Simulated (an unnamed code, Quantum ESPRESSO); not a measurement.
# blue phosphorene, 1 layer in an electric field, part 3 of 5

Aim: how blue phosphorene, 1 layer screens a field along its normal, and what the field does to its bands.

Quantum ESPRESSO 7.5; plane-wave DFT, PBE, GBRV ultrasoft pseudopotentials; geometry and cross-check by the unnamed code with PAW datasets.

So far. Step 3 (SCF with pw.x: no field): The run needed 10 iterations to bring the estimated error under 1e-09 Ry; the largest force on any atom, held or free, is 0.01 eV/Å. Step 4 (Potential by pp.x): The vacuum is flat to 0.1 meV/Å, so its level is well defined. Inside the slab the curve depends on the local part of the pseudopotentials; only the vacuum level has a meaning of its own.

## Step 5: Bands along a path: no field

A bands run reads the converged density and follows the path given under K_POINTS.

f0.bands.in reads:

```
&control
  prefix = 'f0.bands'
  outdir = './out'
  pseudo_dir = './pseudo'
  calculation = 'bands'
  tefield = .true.
  dipfield = .true.
/
&system
  ibrav = 0
  nat = 2
  ntyp = 1
  ecutwfc = 40
  ecutrho = 200
  occupations = 'smearing'
  smearing = 'fd'
  degauss = 0.004
  edir = 3
  emaxpos = 0.97
  eopreg = 0.04
  eamp = 0.0
  nbnd = 11
/
&electrons
  conv_thr = 1e-07
  mixing_beta = 0.4
  electron_maxstep = 120
  mixing_mode = 'local-TF'
/
ATOMIC_SPECIES
  P   30.9738  p_pbe_v1.5.uspp.F.UPF
CELL_PARAMETERS angstrom
  3.27955982395267 0.00000000000000 -0.00000000000000
  -1.63977991197633 2.84018212077383 0.00000000000000
  -0.00000000000000 0.00000000000000 18.24000000000000
ATOMIC_POSITIONS crystal
  P   0.666666666667 0.333333333333 0.465956067227
  P   0.333333333333 0.666666666667 0.534043932773
K_POINTS crystal_b
4
  0.0000000000 0.0000000000 0.0000000000 14
  0.5000000000 0.0000000000 0.0000000000 14
  0.3333333333 0.3333333333 0.0000000000 14
  0.0000000000 0.0000000000 0.0000000000 1
```

Launch:

```sh
> cp -r out/f0.save out/f0.bands.save
> cp out/f0.xml out/f0.bands.xml
> OMP_NUM_THREADS=1 mpirun -n 2 pw.x -nk 2 -in f0.bands.in > f0.bands.out
```

Log:

```text
[banner, memory and clock lines left out]
Program PWSCF v.7.5 starts

          URL

     Presently no symmetry can be used with electric field

     Atomic positions and unit cell read from directory:
     ./out/f0.bands.save/

     G-vector sticks info

     bravais-lattice index     =            0
     lattice parameter (alat)  =       6.1975  a.u.
     unit-cell volume          =    1146.5241 (a.u.)^3
     number of atoms/cell      =            2
     number of atomic types    =            1
     number of electrons       =        10.00
     number of Kohn-Sham states=           11
     kinetic-energy cutoff     =      40.0000  Ry
     charge density cutoff     =     200.0000  Ry
     Exchange-correlation=  SLA  PW   PBX  PBC
                           (   1   4   3   4   0   0   0)

     celldm(1)=   6.197470  celldm(2)=   0.000000  celldm(3)=   0.000000
     celldm(4)=   0.000000  celldm(5)=   0.000000  celldm(6)=   0.000000

     crystal axes: (cart. coord. in units of alat)
               a(1) = (   1.000000   0.000000  -0.000000 )
               a(2) = (  -0.500000   0.866025   0.000000 )
               a(3) = (  -0.000000   0.000000   5.561722 )

     reciprocal axes: (cart. coord. in units 2 pi/alat)
               b(1) = (  1.000000  0.577350  0.000000 )
               b(2) = ( -0.000000  1.154701 -0.000000 )
               b(3) = (  0.000000  0.000000  0.179800 )

     PseudoPot. # 1 for P  read from file:
     ./pseudo/p_pbe_v1.5.uspp.F.UPF
     Pseudo is Ultrasoft + core correction, Zval =  5.0
     Generated by new atomic code, or converted to UPF format
     Using radial grid of  903 points,  6 beta functions with:
                l(1) =   0
                l(2) =   0
                l(3) =   1
                l(4) =   1
                l(5) =   2
                l(6) =   2
     Q(r) pseudized with  8 coefficients,  rinner =    1.300   1.300   1.300
                                                       1.300   1.300

     atomic species   valence    mass     pseudopotential
     P                 5.00    30.97380     P ( 1.00)

     No symmetry found

   Cartesian axes

     site n.     atom                  positions (alat units)
         1        P      tau(   1) = (   0.5000000   0.2886751   2.5915181  )
         2        P      tau(   2) = (  -0.0000000   0.5773503   2.9702039  )

     number of k points=    43  Fermi-Dirac smearing, width (Ry)=  0.0040
                       cart. coord. in units 2pi/alat
        k(    1) = (   0.0000000   0.0000000   0.0000000), wk =   0.0465116
        k(    2) = (   0.0357143   0.0206197   0.0000000), wk =   0.0465116
        k(    3) = (   0.0714286   0.0412393   0.0000000), wk =   0.0465116
        k(    4) = (   0.1071429   0.0618590   0.0000000), wk =   0.0465116
        k(    5) = (   0.1428571   0.0824786   0.0000000), wk =   0.0465116
        k(    6) = (   0.1785714   0.1030983   0.0000000), wk =   0.0465116
        k(    7) = (   0.2142857   0.1237179   0.0000000), wk =   0.0465116
        k(    8) = (   0.2500000   0.1443376   0.0000000), wk =   0.0465116
        k(    9) = (   0.2857143   0.1649572   0.0000000), wk =   0.0465116
        k(   10) = (   0.3214286   0.1855769   0.0000000), wk =   0.0465116
        k(   11) = (   0.3571429   0.2061965   0.0000000), wk =   0.0465116
        k(   12) = (   0.3928571   0.2268162   0.0000000), wk =   0.0465116
        k(   13) = (   0.4285714   0.2474358   0.0000000), wk =   0.0465116
        k(   14) = (   0.4642857   0.2680555   0.0000000), wk =   0.0465116
        k(   15) = (   0.5000000   0.2886751   0.0000000), wk =   0.0465116
        k(   16) = (   0.4880952   0.3092948   0.0000000), wk =   0.0465116
        k(   17) = (   0.4761905   0.3299144   0.0000000), wk =   0.0465116
        k(   18) = (   0.4642857   0.3505341   0.0000000), wk =   0.0465116
        k(   19) = (   0.4523810   0.3711537   0.0000000), wk =   0.0465116
        k(   20) = (   0.4404762   0.3917734   0.0000000), wk =   0.0465116
        k(   21) = (   0.4285714   0.4123930   0.0000000), wk =   0.0465116
        k(   22) = (   0.4166667   0.4330127   0.0000000), wk =   0.0465116
        k(   23) = (   0.4047619   0.4536324   0.0000000), wk =   0.0465116
        k(   24) = (   0.3928571   0.4742520   0.0000000), wk =   0.0465116
        k(   25) = (   0.3809524   0.4948717   0.0000000), wk =   0.0465116
        k(   26) = (   0.3690476   0.5154913   0.0000000), wk =   0.0465116
        k(   27) = (   0.3571429   0.5361110   0.0000000), wk =   0.0465116
        k(   28) = (   0.3452381   0.5567306   0.0000000), wk =   0.0465116
        k(   29) = (   0.3333333   0.5773503   0.0000000), wk =   0.0465116
        k(   30) = (   0.3095238   0.5361110   0.0000000), wk =   0.0465116
        k(   31) = (   0.2857143   0.4948717   0.0000000), wk =   0.0465116
        k(   32) = (   0.2619048   0.4536324   0.0000000), wk =   0.0465116
        k(   33) = (   0.2380952   0.4123930   0.0000000), wk =   0.0465116
        k(   34) = (   0.2142857   0.3711537   0.0000000), wk =   0.0465116
        k(   35) = (   0.1904762   0.3299144   0.0000000), wk =   0.0465116
        k(   36) = (   0.1666667   0.2886751   0.0000000), wk =   0.0465116
        k(   37) = (   0.1428571   0.2474358   0.0000000), wk =   0.0465116
        k(   38) = (   0.1190476   0.2061965   0.0000000), wk =   0.0465116
        k(   39) = (   0.0952381   0.1649572   0.0000000), wk =   0.0465116
        k(   40) = (   0.0714286   0.1237179   0.0000000), wk =   0.0465116
        k(   41) = (   0.0476190   0.0824786   0.0000000), wk =   0.0465116
        k(   42) = (   0.0238095   0.0412393   0.0000000), wk =   0.0465116
        k(   43) = (   0.0000000   0.0000000   0.0000000), wk =   0.0465116

     Dense  grid:    54611 G-vectors     FFT dimensions: (  27,  27, 160)

     Smooth grid:    39175 G-vectors     FFT dimensions: (  25,  25, 144)

     The potential is recalculated from file :
     ./out/f0.bands.save/charge-density

     negative rho (up, down):  1.737E-04 0.000E+00

     Adding external electric field

     Computed dipole along edir(3) :
        Dipole               -0.0000 Ry au,         -0.0000 Debye
        Dipole field         -0.0000 Ry au,

        Potential amp.        0.0000 Ry
        Total length         33.0899 bohr

     Starting wfcs are    8 randomized atomic wfcs +    3 random wfcs

     Band Structure Calculation
     Davidson diagonalization with overlap

     ethr =  1.00E-09,  avg # of iterations = 72.4

     End of band structure calculation

          k = 0.0000 0.0000 0.0000 (  4917 PWs)   bands (ev):

   -17.5011  -9.7860  -3.7916  -3.5110  -3.5110   0.3855   0.5169   0.5169
     1.9709   2.3730   3.2736

          k = 0.0357 0.0206 0.0000 (  4925 PWs)   bands (ev):

   -17.4805  -9.7720  -3.7793  -3.7037  -3.5604   0.4292   0.5801   0.6021
     1.9966   2.3950   3.2926

          k = 0.0714 0.0412 0.0000 (  4919 PWs)   bands (ev):

   -17.4189  -9.7309  -4.1922  -3.7432  -3.6977   0.2724   0.7554   1.0594
     2.0755   2.4607   3.3478

          k = 0.1071 0.0619 0.0000 (  4913 PWs)   bands (ev):

   -17.3164  -9.6668  -4.8303  -3.8969  -3.6862   0.0280   1.0062   1.6191
     2.2164   2.5709   3.4354

          k = 0.1429 0.0825 0.0000 (  4883 PWs)   bands (ev):

   -17.1735  -9.5879  -5.5208  -4.1304  -3.6137  -0.2642   1.2874   2.0663
     2.4151   2.7479   3.5621

          k = 0.1786 0.1031 0.0000 (  4879 PWs)   bands (ev):

   -16.9907  -9.5120  -6.2008  -4.3761  -3.5350  -0.5739   1.5543   2.2399
     2.5582   3.0059   3.7816

          k = 0.2143 0.1237 0.0000 (  4883 PWs)   bands (ev):

   -16.7689  -9.4760  -6.8103  -4.6183  -3.4658  -0.8739   1.7707   2.0315
     2.7754   3.2627   4.0633

          k = 0.2500 0.1443 0.0000 (  4895 PWs)   bands (ev):

   -16.5096  -9.5498  -7.2662  -4.8462  -3.4311  -1.1362   1.6348   1.9174
     3.0723   3.5371   4.3084

          k = 0.2857 0.1650 0.0000 (  4905 PWs)   bands (ev):

   -16.2147  -9.8103  -7.4840  -5.0530  -3.4638  -1.3306   1.2148   1.9960
     3.4174   3.8165   4.4666

          k = 0.3214 0.1856 0.0000 (  4923 PWs)   bands (ev):

   -15.8876 -10.2466  -7.4702  -5.2335  -3.5917  -1.4363   0.8399   2.0225
     3.7876   3.9788   4.5822

          k = 0.3571 0.2062 0.0000 (  4907 PWs)   bands (ev):

   -15.5340 -10.7720  -7.3087  -5.3847  -3.8143  -1.4609   0.5425   2.0170
     3.7782   4.2742   4.8922

          k = 0.3929 0.2268 0.0000 (  4909 PWs)   bands (ev):

   -15.1651 -11.3111  -7.0733  -5.5042  -4.0996  -1.4389   0.3371   1.9967
     3.5234   4.7492   5.3301

          k = 0.4286 0.2474 0.0000 (  4884 PWs)   bands (ev):

   -14.8047 -11.8074  -6.8183  -5.5905  -4.3976  -1.4070   0.2206   1.9743
     3.2797   5.2707   5.8244

          k = 0.4643 0.2681 0.0000 (  4896 PWs)   bands (ev):

   -14.5077 -12.1904  -6.6046  -5.6427  -4.6410  -1.3856   0.1715   1.9578
     3.1091   5.8265   6.3212

          k = 0.5000 0.2887 0.0000 (  4880 PWs)   bands (ev):

   -14.3826 -12.3448  -6.5161  -5.6601  -4.7402  -1.3788   0.1598   1.9519
     3.0478   6.3688   6.3705

          k = 0.4881 0.3093 0.0000 (  4902 PWs)   bands (ev):

   -14.3755 -12.3438  -6.5276  -5.6975  -4.7382  -1.3097   0.1517   1.9313
     3.0551   6.3777   6.3876

          k = 0.4762 0.3299 0.0000 (  4900 PWs)   bands (ev):

   -14.3544 -12.3409  -6.5704  -5.7913  -4.7324  -1.1129   0.1259   1.8747
     3.0774   6.3989   6.4404

          k = 0.4643 0.3505 0.0000 (  4908 PWs)   bands (ev):

   -14.3193 -12.3369  -6.6674  -5.8939  -4.7235  -0.8133   0.0784   1.7956
     3.1152   6.4336   6.5189

          k = 0.4524 0.3712 0.0000 (  4912 PWs)   bands (ev):

   -14.2701 -12.3333  -6.8392  -5.9580  -4.7126  -0.4391   0.0044   1.7125
     3.1695   6.4798   6.6138

          k = 0.4405 0.3918 0.0000 (  4910 PWs)   bands (ev):

   -14.2069 -12.3319  -7.0752  -5.9708  -4.7012  -0.1002  -0.0159   1.6429
     3.2426   6.5317   6.7187

          k = 0.4286 0.4124 0.0000 (  4920 PWs)   bands (ev):

   -14.1298 -12.3355  -7.3453  -5.9445  -4.6916  -0.2348   0.4340   1.5994
     3.3381   6.5624   6.8310

          k = 0.4167 0.4330 0.0000 (  4908 PWs)   bands (ev):

   -14.0388 -12.3477  -7.6234  -5.8913  -4.6866  -0.3929   0.8884   1.5873
     3.4631   6.4616   6.8827

          k = 0.4048 0.4536 0.0000 (  4904 PWs)   bands (ev):

   -13.9340 -12.3727  -7.8910  -5.8185  -4.6900  -0.5635   1.3217   1.6060
     3.6290   6.2092   6.9383

          k = 0.3929 0.4743 0.0000 (  4888 PWs)   bands (ev):

   -13.8155 -12.4152  -8.1347  -5.7300  -4.7058  -0.7336   1.6519   1.7022
     3.8517   5.9349   7.0497

          k = 0.3810 0.4949 0.0000 (  4882 PWs)   bands (ev):

   -13.6834 -12.4802  -8.3442  -5.6280  -4.7389  -0.8908   1.7208   1.9969
     4.1430   5.6958   7.1262

          k = 0.3690 0.5155 0.0000 (  4884 PWs)   bands (ev):

   -13.5379 -12.5720  -8.5117  -5.5143  -4.7935  -1.0237   1.8086   2.1840
     4.4850   5.5375   6.9730

          k = 0.3571 0.5361 0.0000 (  4892 PWs)   bands (ev):

   -13.3791 -12.6932  -8.6321  -5.3899  -4.8734  -1.1238   1.9116   2.2622
     4.7773   5.5596   6.7652

          k = 0.3452 0.5567 0.0000 (  4884 PWs)   bands (ev):

   -13.2072 -12.8440  -8.7034  -5.2560  -4.9803  -1.1854   2.0263   2.2442
     4.8861   5.8718   6.5298

          k = 0.3333 0.5774 0.0000 (  4896 PWs)   bands (ev):

   -13.0225 -13.0224  -8.7266  -5.1138  -5.1138  -1.2060   2.1495   2.1495
     4.8986   6.2850   6.2850

          k = 0.3095 0.5361 0.0000 (  4884 PWs)   bands (ev):

   -13.4451 -12.6158  -8.6424  -5.4482  -4.8092  -1.1280   1.8125   2.4048
     4.8621   5.8129   5.9989

          k = 0.2857 0.4949 0.0000 (  4882 PWs)   bands (ev):

   -13.9217 -12.1627  -8.4154  -5.8408  -4.4882  -0.9139   1.3923   2.6351
     4.6275   5.4248   5.8635

          k = 0.2619 0.4536 0.0000 (  4898 PWs)   bands (ev):

   -14.4164 -11.6687  -8.0805  -6.2506  -4.1676  -0.5979   0.9766   2.7772
     4.2279   5.1905   5.7356

          k = 0.2381 0.4124 0.0000 (  4900 PWs)   bands (ev):

   -14.9039 -11.1439  -7.6645  -6.6412  -3.8706  -0.2137   0.6164   2.7768
     3.8253   5.0072   5.2645

          k = 0.2143 0.3712 0.0000 (  4908 PWs)   bands (ev):

   -15.3677 -10.6081  -7.1878  -6.9756  -3.6261   0.2014   0.3443   2.6598
     3.4892   4.4636   4.9950

          k = 0.1905 0.3299 0.0000 (  4902 PWs)   bands (ev):

   -15.7973 -10.1014  -7.2034  -6.6674  -3.4623   0.1772   0.5923   2.5264
     3.2513   3.9417   4.4992

          k = 0.1667 0.2887 0.0000 (  4902 PWs)   bands (ev):

   -16.1857  -9.7002  -7.2430  -6.1200  -3.3925   0.1088   0.8684   2.4924
     3.1254   3.4794   4.0734

          k = 0.1429 0.2474 0.0000 (  4904 PWs)   bands (ev):

   -16.5284  -9.4912  -7.0068  -5.5644  -3.4056   0.1099   0.9528   2.6028
     3.0795   3.0876   3.7597

          k = 0.1190 0.2062 0.0000 (  4879 PWs)   bands (ev):

   -16.8222  -9.4667  -6.5055  -5.0235  -3.4729   0.1491   0.8903   2.6217
     2.8569   2.9893   3.6272

          k = 0.0952 0.1650 0.0000 (  4885 PWs)   bands (ev):

   -17.0649  -9.5369  -5.8383  -4.5251  -3.5637   0.2119   0.7732   2.3635
     2.6922   2.8101   3.5765

          k = 0.0714 0.1237 0.0000 (  4899 PWs)   bands (ev):

   -17.2551  -9.6310  -5.0970  -4.1002  -3.6539   0.2969   0.6553   1.9732
     2.3310   2.6293   3.4764

          k = 0.0476 0.0825 0.0000 (  4925 PWs)   bands (ev):

   -17.3915  -9.7132  -4.3635  -3.7779  -3.7274   0.3961   0.5597   1.3139
     2.1126   2.4892   3.3711

          k = 0.0238 0.0412 0.0000 (  4933 PWs)   bands (ev):

   -17.4737  -9.7673  -3.7752  -3.7624  -3.5782   0.4820   0.4884   0.7010
     2.0052   2.4024   3.2988

          k = 0.0000 0.0000 0.0000 (  4917 PWs)   bands (ev):

   -17.5011  -9.7860  -3.7916  -3.5110  -3.5110   0.3855   0.5169   0.5169
     1.9709   2.3730   3.2736

     XML data file, pseudopotentials, collected wavefunctions

```

Numbers from this step:

| Quantity | Value |
| --- | --- |
| conduction bottom, on the run's zero | -1.461 eV |
| gap by band count | 1.932 eV |

Band numbers count within the set of bands kept for display. The electronic bands at the labelled points (eV, zero at the highest filled level of the SCF mesh; v1 is the highest filled band, c1 the lowest empty one):

| point | v4 | v3 | v2 | v1 | c1 | c2 | c3 | c4 |
| --- | --- | --- | --- | --- | --- | --- | --- | --- |
| Γ | -6.39 | -0.40 | -0.12 | -0.12 | 3.78 | 3.91 | 3.91 | 5.36 |
| M | -8.95 | -3.12 | -2.27 | -1.35 | 2.01 | 3.55 | 5.34 | 6.44 |
| K | -9.63 | -5.33 | -1.72 | -1.72 | 2.19 | 5.54 | 5.54 | 8.29 |
| Γ | -6.39 | -0.40 | -0.12 | -0.12 | 3.78 | 3.91 | 3.91 | 5.36 |

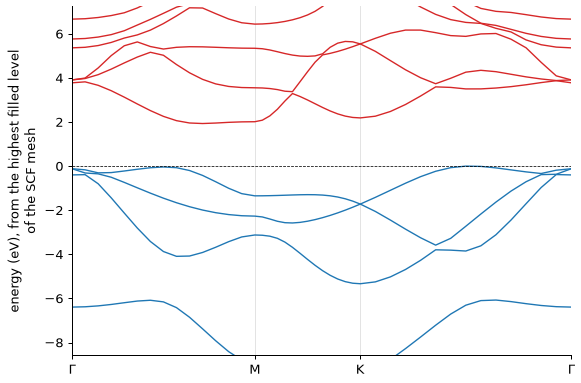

Electronic bands along the path; lines of filled and empty bands in two colours.

Along this path the valence top lies between K and Γ and the conduction bottom between Γ and M.

## Step 6: Ground state: field 0.1 V/Å

eamp is the field in Hartree atomic units (1 a.u. = 51.42 V/Å). With dipfield on, it is the field in the vacuum beside an isolated sheet. The run starts from the density of the one before.

f1.in reads:

```
&control
  prefix = 'f1'
  outdir = './out'
  pseudo_dir = './pseudo'
  calculation = 'scf'
  tprnfor = .true.
  tefield = .true.
  dipfield = .true.
/
&system
  ibrav = 0
  nat = 2
  ntyp = 1
  ecutwfc = 40
  ecutrho = 200
  occupations = 'smearing'
  smearing = 'fd'
  degauss = 0.004
  edir = 3
  emaxpos = 0.97
  eopreg = 0.04
  eamp = 0.00194469
/
&electrons
  conv_thr = 1e-09
  mixing_beta = 0.4
  electron_maxstep = 120
  mixing_mode = 'plain'
  startingpot = 'file'
/
ATOMIC_SPECIES
  P   30.9738  p_pbe_v1.5.uspp.F.UPF
CELL_PARAMETERS angstrom
  3.27955982395267 0.00000000000000 -0.00000000000000
  -1.63977991197633 2.84018212077383 0.00000000000000
  -0.00000000000000 0.00000000000000 18.24000000000000
ATOMIC_POSITIONS crystal
  P   0.666666666667 0.333333333333 0.465956067227
  P   0.333333333333 0.666666666667 0.534043932773
K_POINTS automatic
  12 12 1 0 0 0
```

Launch:

```sh
> cp -r out/f0.save out/f1.save
> OMP_NUM_THREADS=1 mpirun -n 2 pw.x -nk 2 -in f1.in > f1.out
```

Log:

```text
[banner, memory and clock lines left out]
Program PWSCF v.7.5 starts
[...]
number of electrons       =        10.00
     number of Kohn-Sham states=            9
     kinetic-energy cutoff     =      40.0000  Ry
     charge density cutoff     =     200.0000  Ry
[...]
number of k points=    74  Fermi-Dirac smearing, width (Ry)=  0.0040
[...]
Dense  grid:    54611 G-vectors     FFT dimensions: (  27,  27, 160)
[...]
The initial density is read from file :
[...]
negative rho (up, down):  1.737E-04 0.000E+00
[...]
Starting wfcs are    8 randomized atomic wfcs +    1 random wfcs
[...]
negative rho (up, down):  1.730E-04 0.000E+00
[...]
estimated scf accuracy    <       0.00252090 Ry
[...]
negative rho (up, down):  1.731E-04 0.000E+00
[...]
estimated scf accuracy    <       0.00855569 Ry
[...]
negative rho (up, down):  1.732E-04 0.000E+00
[...]
estimated scf accuracy    <       0.00000815 Ry
[...]
negative rho (up, down):  1.733E-04 0.000E+00
[...]
estimated scf accuracy    <       0.00000393 Ry
[...]
negative rho (up, down):  1.735E-04 0.000E+00
[...]
estimated scf accuracy    <       0.00000004 Ry
[...]
negative rho (up, down):  1.736E-04 0.000E+00
[...]
estimated scf accuracy    <          1.8E-09 Ry
[...]
negative rho (up, down):  1.736E-04 0.000E+00
[...]
Computed dipole along edir(3) :
        Dipole                0.0364 Ry au,          0.0926 Debye
        Dipole field          0.0004 Ry au,
        E field amplitude [Ha a.u.]:  1.9447E-03
        Potential amp.        0.1023 Ry
        Total length         33.0899 bohr
[...]
the Fermi energy is    -2.3927 ev
!    total energy              =     -31.03244350 Ry
     estimated scf accuracy    <          1.2E-10 Ry
     smearing contrib. (-TS)   =      -0.00000000 Ry
     internal energy E=F+TS    =     -31.03244350 Ry
[...]
one-electron contribution =    -146.37160327 Ry
     hartree contribution      =      74.60769655 Ry
     xc contribution           =     -11.76499311 Ry
     ewald contribution        =      52.49658346 Ry
     electric field correction =      -0.00012714 Ry
     convergence has been achieved in   7 iterations
     negative rho (up, down):  1.736E-04 0.000E+00
[...]
Total force =     0.000606     Total SCF correction =     0.000011
[...]
```

This step gave:

- free energy: -422.2179 eV
- Fermi energy: -2.393 eV
- dipole along the normal: 0.01928 e·Å
- valence top, on the run's zero: -3.379 eV
- conduction bottom, on the run's zero: -1.438 eV
- gap by band count: 1.940 eV

The dipole goes from -0.0000 to 0.0193 e Å, 0.1928 e Å per V/Å.

## Step 7: Electrostatic potential

f1.pot.in reads:

```
&inputpp
  prefix = 'f1'
  outdir = './out'
  filplot = 'f1.pot.dat'
  plot_num = 11
/
```

Launch:

```sh
> OMP_NUM_THREADS=1 mpirun -n 2 pp.x -in f1.pot.in > f1.pot.out
```

Numbers from this step:

| Item | Value |
| --- | --- |
| slope of the potential above | 0.1000 eV/Å |
| upper vacuum line continued to the top atoms, over the valence top | 6.047 eV |
| slope of the potential below | 0.09995 eV/Å |
| lower vacuum line continued to the bottom atoms, over the valence top | 6.298 eV |

The slope in the vacuum is 0.100 eV/Å for an applied 0.10 V/Å, as it should be.

(Part 3 of 5 ends here.)

[Logs are printed without paths, hosts, clocks, repeated set-up lines and the standing remarks that a program may print on its own settings, such as how far it seeks lower states.]

[Hosts, paths, dates, database ids (printed as entryN), source tags and the programs' standing remarks are cut or masked in the printed files.]

[Maps of the electrostatic potential energy from the unnamed code leave out the sawtooth potential of an applied field or a dipole correction, so their vacuum need not be flat; planar profiles and work functions include it.]
